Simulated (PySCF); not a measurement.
## What a change does: NMR shielding calculation on C7H11N

System: C7H11N.
Method of run A: GIAO PBE0/pcSseg-1 NMR shielding, non-relativistic, gas phase (PySCF 2.14.0).

The geometry comes from this level: GFN2-xTB. Text and figures count atoms from 1; the logs count them from 0 in places.

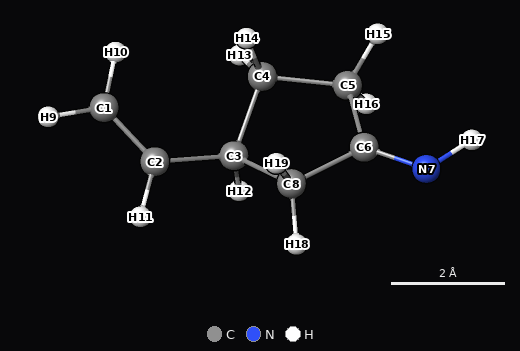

Fig. 1: The input geometry (ball-and-stick view, seen at a tilt; atoms are numbered from 1 in the order of the input). Bond lengths as drawn: C–C 1.32 to 1.54 Å, C–H 1.08 to 1.10 Å, C–N 1.25 Å and H–N 1.02 Å.

**The input, run A**
```
{"job": {"kind": "nmr", "xc": "PBE0", "basis": "pcSseg-1"}, "charge": 0, "multiplicity": 1}
C      2.766871    -0.476124     0.569298
C      1.872020    -0.679506    -0.378939
C      0.384154    -0.629328    -0.223209
C     -0.143619    -0.075814     1.104586
C     -1.602069     0.260679     0.800282
C     -1.613283     0.638295    -0.665035
N     -2.536176     1.148620    -1.345006
C     -0.282107     0.285259    -1.263115
H      3.823374    -0.532900     0.368048
H      2.492894    -0.251439     1.585847
H      2.199307    -0.913706    -1.384796
H     -0.005772    -1.646747    -0.361389
H     -0.039112    -0.786255     1.923527
H      0.398612     0.836229     1.360144
H     -2.000987     1.059634     1.426959
H     -2.240789    -0.617397     0.933886
H     -3.391014     1.353498    -0.831072
H     -0.391259    -0.167227    -2.246754
H      0.299151     1.203477    -1.380725
```

The first line tells a small driver script what to run in PySCF; the rest is the geometry in Å.

Launched with:
```bash
OMP_NUM_THREADS=1 python <driver script> task.json out
```

Hardware: 1 CPU thread, shared host.

**Output (run A)**
```
coarse grid: 15488 points
cycle   1  E = -327.5314128672  dE =  1.103e+00  |g| = 5.078e-01  |ddm| = 3.949e+00
cycle   2  E = -327.4946208982  dE =  3.679e-02  |g| = 6.747e-01  |ddm| = 1.330e+00
cycle   3  E = -327.5938956046  dE = -9.927e-02  |g| = 1.393e-01  |ddm| = 7.899e-01
cycle   4  E = -327.5981272506  dE = -4.232e-03  |g| = 3.854e-02  |ddm| = 1.421e-01
cycle   5  E = -327.5984590330  dE = -3.318e-04  |g| = 7.753e-03  |ddm| = 4.795e-02
cycle   6  E = -327.5984712525  dE = -1.222e-05  |g| = 2.703e-03  |ddm| = 9.457e-03
cycle   7  E = -327.5984729405  dE = -1.688e-06  |g| = 7.030e-04  |ddm| = 2.645e-03
final grid: 148544 points
cycle   8  E = -327.6459849584  dE = -4.942e-05  |g| = 8.518e-03  |ddm| = 3.660e-02
cycle   9  E = -327.6459818488  dE =  3.110e-06  |g| = 9.358e-03  |ddm| = 1.723e-02
cycle  10  E = -327.6460038440  dE = -2.200e-05  |g| = 6.445e-04  |ddm| = 8.989e-03
cycle  11  E = -327.6460039189  dE = -7.494e-08  |g| = 3.085e-04  |ddm| = 8.837e-04
cycle  12  E = -327.6460039375  dE = -1.855e-08  |g| = 1.249e-04  |ddm| = 3.434e-04
cycle  13  E = -327.6460039407  dE = -3.206e-09  |g| = 2.370e-05  |ddm| = 1.226e-04
cycle  14  E = -327.6460039408  dE = -1.306e-10  |g| = 5.124e-06  |ddm| = 2.566e-05
converged SCF energy = -327.6460039408

GIAO shielding tensors (ppm)
atom      isotropic    diamagn.    paramagn.     s11        s22        s33       span
  0 C       69.216     254.086    -184.870    -40.407     78.553    169.501    209.908
  1 C       36.689     253.540    -216.851    -86.904     41.369    155.603    242.507
  2 C      141.362     249.070    -107.709    122.130    141.126    160.828     38.698
  3 C      156.527     248.896     -92.370    141.054    157.291    171.234     30.180
  4 C      147.778     250.868    -103.091    122.438    150.283    170.612     48.174
  5 C       -3.165     253.242    -256.407   -103.662     -2.211     96.379    200.041
  6 N      -72.104     315.476    -387.580   -379.155    -64.925    227.768    606.923
  7 C      140.615     249.981    -109.366    118.338    141.274    162.234     43.895
  8 H       26.352      27.754      -1.402     24.056     25.150     29.851      5.795
  9 H       26.456      32.139      -5.683     23.222     24.790     31.356      8.135
 10 H       25.198      30.380      -5.182     22.847     24.081     28.665      5.819
 11 H       29.058      32.162      -3.104     26.422     26.711     34.041      7.619
 12 H       29.744      31.712      -1.968     25.036     28.179     36.017     10.981
 13 H       30.114      32.858      -2.744     25.536     29.764     35.043      9.507
 14 H       29.509      30.737      -1.228     25.355     28.389     34.784      9.429
 15 H       29.428      30.663      -1.235     25.553     27.976     34.755      9.202
 16 H       21.302      30.829      -9.527     13.101     24.539     26.267     13.165
 17 H       29.067      31.229      -2.163     25.312     27.710     34.178      8.866
 18 H       29.647      31.310      -1.664     26.144     28.808     33.988      7.844
```

The input of run B differs as follows (lines with − go, lines with + come):
```diff
-"xc": "PBE0"
-"basis": "pcSseg-1"
+"xc": "LC-wPBE"
+"basis": "6-31G*"
+"pop": false
+"scf": {"guess": "huckel"
+"damp": 0.3}
```

Predict how the results change.

The total energies belong to different models, so their difference says nothing on which is more stable or more accurate. The HOMO goes from −7.04 to −9.55 eV. The LUMO goes from 0.04 to 2.85 eV. Of all shieldings, the largest change is that of N7, by +40.8 ppm. The functional changes from PBE0 to LC-wPBE. The number of SCF iterations is the same. The basis functions go from 191 to 134.

**Output (run B)**
```
damping 0.30 in the first 6 cycles
final grid: 148544 points
cycle   1  E = -326.0114479034  dE = -2.344e+00  |g| = 2.825e+00  |ddm| = 5.314e+00
cycle   2  E = -327.3628121326  dE = -1.351e+00  |g| = 1.476e+00  |ddm| = 3.505e+00
cycle   3  E = -327.7060455903  dE = -3.432e-01  |g| = 8.387e-01  |ddm| = 1.863e+00
cycle   4  E = -327.8100276419  dE = -1.040e-01  |g| = 4.709e-01  |ddm| = 1.083e+00
cycle   5  E = -327.8435352346  dE = -3.351e-02  |g| = 2.572e-01  |ddm| = 5.469e-01
cycle   6  E = -327.8386373239  dE =  4.898e-03  |g| = 3.007e-01  |ddm| = 4.357e-01
cycle   7  E = -327.8304908982  dE =  8.146e-03  |g| = 3.593e-01  |ddm| = 4.998e-01
cycle   8  E = -327.8573290855  dE = -2.684e-02  |g| = 2.912e-03  |ddm| = 2.827e-01
cycle   9  E = -327.8573328154  dE = -3.730e-06  |g| = 1.483e-03  |ddm| = 7.450e-03
cycle  10  E = -327.8573333232  dE = -5.078e-07  |g| = 4.414e-04  |ddm| = 2.339e-03
cycle  11  E = -327.8573334039  dE = -8.071e-08  |g| = 1.432e-04  |ddm| = 1.286e-03
cycle  12  E = -327.8573334118  dE = -7.953e-09  |g| = 6.383e-05  |ddm| = 3.262e-04
cycle  13  E = -327.8573334133  dE = -1.478e-09  |g| = 1.234e-05  |ddm| = 1.250e-04
cycle  14  E = -327.8573334134  dE = -1.095e-10  |g| = 4.575e-06  |ddm| = 4.065e-05
converged SCF energy = -327.8573334134

GIAO shielding tensors (ppm)
atom      isotropic    diamagn.    paramagn.     s11        s22        s33       span
  0 C       88.660     257.302    -168.641    -15.211     97.874    183.318    198.529
  1 C       63.307     251.109    -187.802    -51.415     68.166    173.168    224.582
  2 C      161.806     244.231     -82.425    143.977    161.834    179.607     35.630
  3 C      173.367     248.420     -75.053    158.081    175.087    186.934     28.853
  4 C      165.329     249.478     -84.149    142.460    167.693    185.833     43.372
  5 C       22.783     248.670    -225.886    -72.271     20.390    120.231    192.502
  6 N      -31.354     316.929    -348.283   -310.087    -29.604    245.631    555.718
  7 C      159.575     249.465     -89.889    137.576    162.402    178.748     41.173
  8 H       27.201      28.352      -1.150     24.881     26.085     30.639      5.759
  9 H       27.239      32.952      -5.713     24.147     25.464     32.105      7.958
 10 H       25.997      29.126      -3.129     23.717     25.087     29.186      5.469
 11 H       29.732      31.053      -1.321     26.847     27.520     34.830      7.983
 12 H       30.493      31.833      -1.341     25.732     29.088     36.659     10.927
 13 H       30.608      33.082      -2.475     25.782     30.353     35.688      9.906
 14 H       30.296      30.630      -0.334     25.856     29.318     35.714      9.859
 15 H       30.293      30.587      -0.294     26.204     28.922     35.754      9.550
 16 H       22.317      29.559      -7.241     14.673     25.584     26.695     12.022
 17 H       29.898      30.891      -0.993     25.789     28.663     35.242      9.453
 18 H       30.325      31.206      -0.881     26.551     29.482     34.943      8.392
```

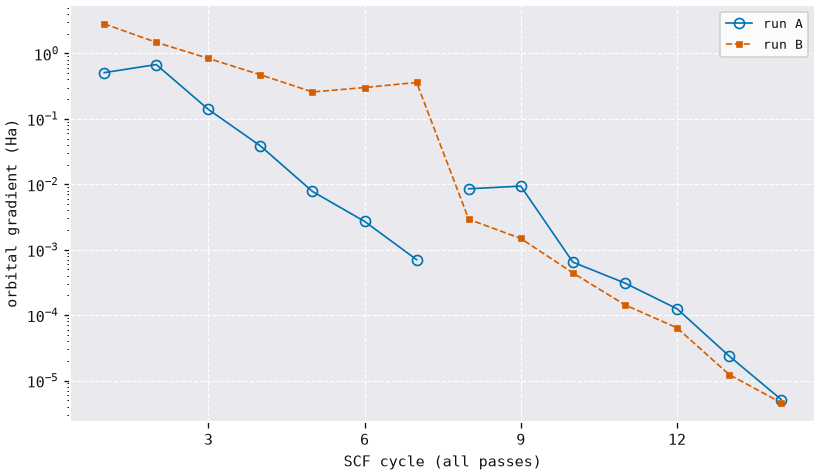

Fig. 2: Convergence of the two runs: orbital gradient against the SCF cycle. A break in a curve parts two SCF passes (coarse and final grid). Run A takes 14 cycles in all, and run B takes 14.

**The two runs side by side**

```tsv
quantity	run A	run B
outcome	converged	converged
total energy (hartree)	−327.646004	−327.857333
HOMO (eV)	−7.04	−9.55
LUMO (eV)	0.04	2.85
dipole moment (D)	2.14	2.15
shielding of C1 (ppm)	69.2	88.7
shielding of C2 (ppm)	36.7	63.3
shielding of C3 (ppm)	141.4	161.8
shielding of C5 (ppm)	147.8	165.3
shielding of C6 (ppm)	−3.2	22.8
shielding of N7 (ppm)	−72.1	−31.4
shielding of C8 (ppm)	140.6	159.6
SCF iterations	14	14
basis functions	191	134
wall time (shared host)	71 s	59 s
```

Hardware used for the timed runs behind this: one thread of Arm Neoverse N1. The machines were shared with other jobs.
